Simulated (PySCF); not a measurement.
```xyz
12
charge 0, multiplicity 1
C    -2.4496   -0.7768    0.9983
C    -0.9766   -0.5544    1.0787
C    -0.3306    0.3893    0.4503
C     1.1563    0.3074    0.4917
F     1.8040    1.1977   -0.3879
H    -2.8623   -0.0346    0.3463
H    -2.7568   -1.7014    0.4973
H    -2.9081   -0.7029    2.0250
H    -0.4335   -1.3234    1.6050
H    -0.6998    1.2289   -0.1238
H     1.5354   -0.6412    0.1918
H     1.5872    0.4085    1.4875
```

Geometry: a frame of a GFN2-xTB molecular-dynamics simulation, not a minimum.

Describe the molecule in this file.

Formula C4H7F. SMILES: `C/C=C/CF`. It has no ring. Among its groups: alkene, C–F bond. Coordination: 2 C tetrahedral; 2 C trigonal planar.

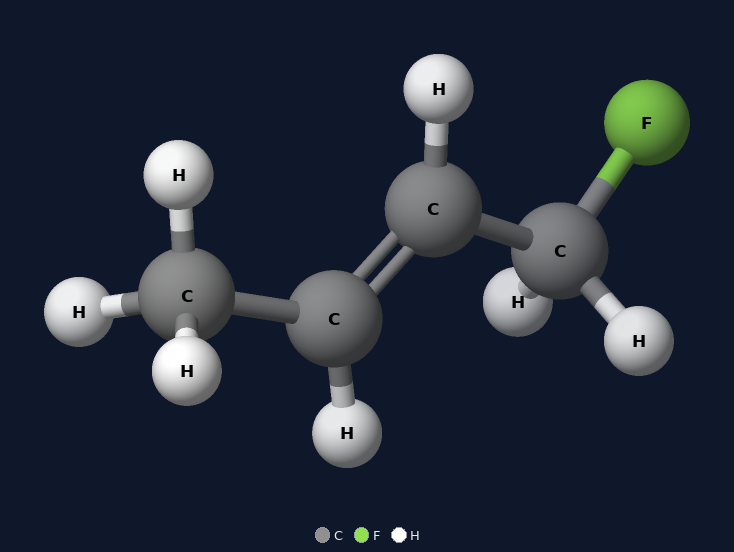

The TDDFT PBE0/def2-SVPD run behind this (12 atoms in its input) needed 28 s on one thread of Intel Xeon at 2.5 GHz, with a peak memory of 0.68 GiB. The host was shared, so the time is rough.
